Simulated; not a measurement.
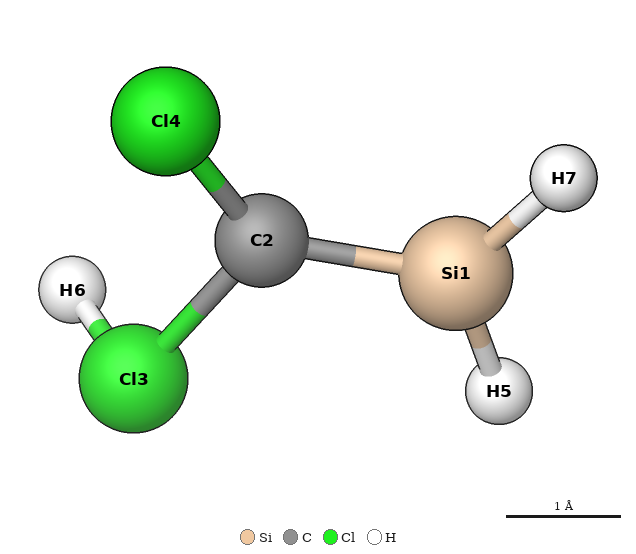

Numbered structure. Charge +1, singlet. Computed geometry: PBE-D4/def2-SVP optimisation. No frequency run is at hand to confirm it as a minimum.

Describe the coordination of atom 2.

Answer. C2 has 3 neighbours (Si1 at 1.76, Cl3 at 1.91, Cl4 at 1.68 Å); the arrangement is trigonal planar.

How are the neighbours of atom 1 arranged?

Answer. Si1 has 3 neighbours (C2 at 1.76, H5 at 1.49, H7 at 1.49 Å); the arrangement is trigonal planar.

How are the neighbours of atom 3 arranged?

Answer. Cl3 has 2 neighbours (C2 at 1.91, H6 at 1.33 Å); the arrangement is bent.

Time and hardware: a run of the calculation behind this (7 atoms in its input) took 16 s on 2 threads of Arm Neoverse V2. The host was shared, so the time is rough. The program was a development build.
